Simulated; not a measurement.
```xyz
4
charge -1, multiplicity 1
C    -0.7436   -0.0057    0.7895
Si    0.4575   -0.0775   -0.3165
S     1.4685    0.2287   -2.0129
H    -1.0306   -0.3344    1.7762
```

Work out the structure from the coordinates.

The species is CHSSi⁻. All atoms lie on one plane. Coordination: 1 C bent; 1 Si bent.

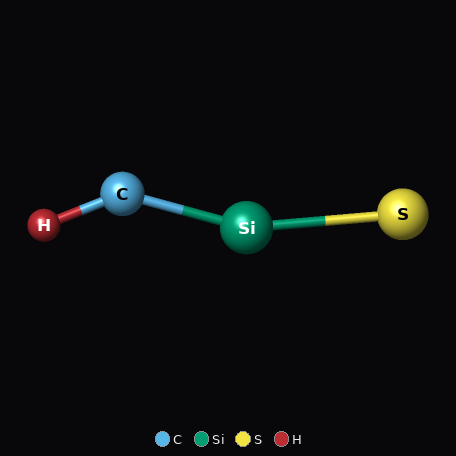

The picture comes from a calculation with the program.

Timing: the PBE0-D4/def2-TZVPPD run behind this (4 atoms in its input) took 2.7 s of wall time on 2 threads of Arm Neoverse V1. The host was shared, and the program was a development build.
